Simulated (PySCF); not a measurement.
**C₅H₈OSi₂: density, localisation and related maps**

Input

```
{"job": {"kind": "nmr", "xc": "PBE0", "basis": "pcSseg-1"}, "charge": 0, "multiplicity": 1}
C      2.272470     0.444394     1.378502
C      1.374659    -0.220390     0.945320
C      0.325281    -1.032486     0.381736
C      0.772104    -1.527727    -1.005118
O      1.477004    -2.461539    -1.268779
Si    -0.372107    -0.272060    -1.922301
C     -0.921374    -0.228976    -0.080894
Si    -1.251541     1.410027     0.825374
H      3.044591     1.027534     1.783317
H      0.104196    -1.852867     1.071884
H     -1.299353    -0.789936    -2.923485
H      0.337810     0.913534    -2.389589
H     -1.804916    -0.859475     0.054100
H     -1.320013     1.164302     2.267190
H     -2.543078     1.912509     0.347281
H     -0.203331     2.382100     0.524051
```

Run with:

```sh
OMP_NUM_THREADS=1 python probes_run.py task.json out
```

Geometry: GFN2-xTB.

These are results of PBE0/pcSseg-1, SCF density, gas phase, non-relativistic (PySCF), not measurements.

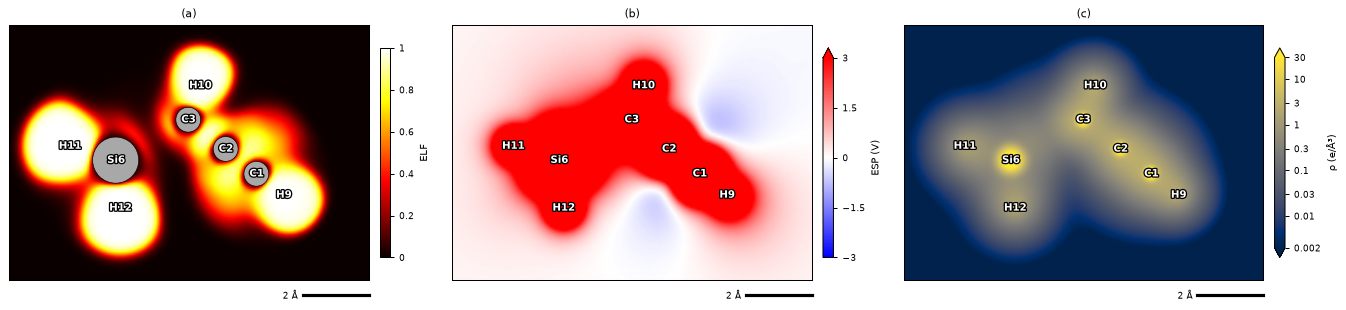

Figure 1. (a) ELF; (b) molecular electrostatic potential; (c) total electron density on the plane of atoms C2, C3 and H10. Grey discs cover the atomic cores in the ELF map.

Read the bonding off the picture.

The section cuts through C, Si and H sites. C–C (1.20 Å): ρ is about 2.7 e/Å³ halfway; the ELF peaks at about 0.85 between the atoms; a multiple bond. C–H (1.05 Å): ρ at the midpoint is about 2.1 e/Å³; the ELF climbs to about 1 towards the hydrogen, as it does in any bond to H: an ordinary covalent bond to hydrogen. Si–H (1.46 Å): ρ at the midpoint is about 0.82 e/Å³; the ELF climbs to about 1 towards the hydrogen. In this plane, outside the dense part of the molecule, the potential is most negative (−0.7 V) near C1.

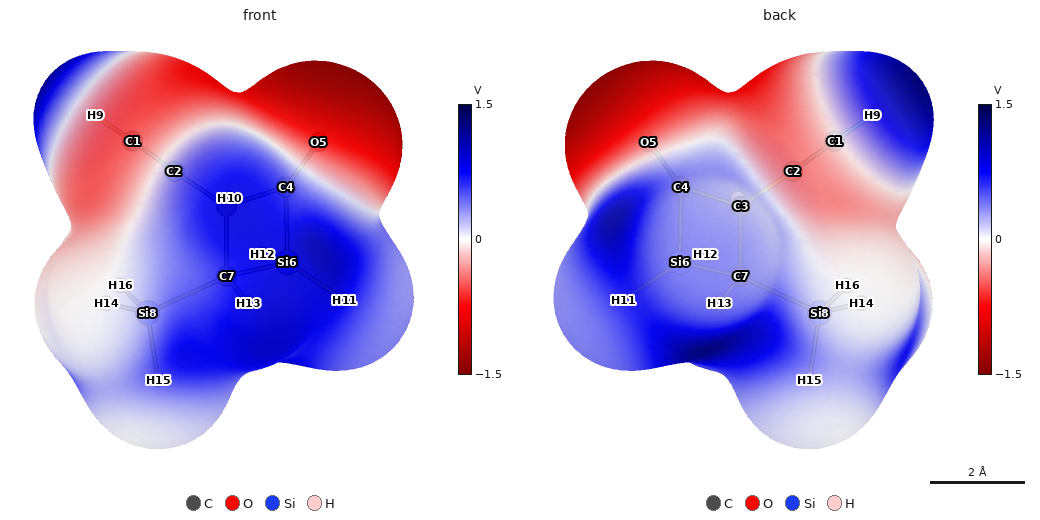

Figure 2. The electrostatic potential painted on the density surface at 0.001 e/bohr³, seen from the front and from behind; the colour scale runs from red (negative) to blue (positive).

Where is the surface potential most negative and most positive?

The most negative region (about −1.4 V) lies over O5, the most positive (about +1.3 V) over Si6 and H9. O5 is a likely acceptor of a hydrogen bond.

Cost: the PBE0/pcSseg-1 NMR shielding run behind this (16 atoms in its input) needed 68 s of wall time on one thread of Arm Neoverse N1, with a peak memory of 0.85 GiB. The host was shared, so the time is rough.
